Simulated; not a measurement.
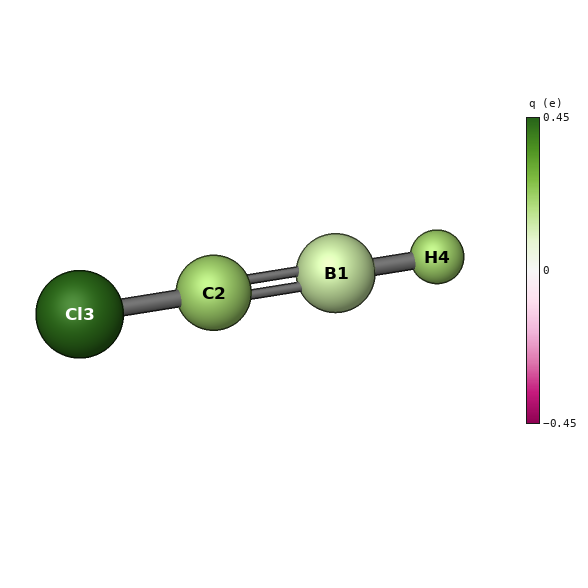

Atoms are coloured by their Mulliken charges. Charge +1, singlet. The computed structure is the end point of a PBE0-D4/def2-TZVP optimisation. No frequency run is at hand to confirm it as a minimum. Level of theory: RKS PBE0-D4/def2-TZVP.

Give the Mulliken charges atom by atom.

```csv
atom,value (e)
B1,0.14
C2,0.21
Cl3,0.43
H4,0.21
```

Mulliken values depend strongly on the basis set and can even reverse the polarity of a bond.

The PBE0-D4/def2-TZVP run behind this (4 atoms in its input) took 44 s of wall time on 2 threads of Arm Neoverse V1. The host was shared, and the program was a development build.
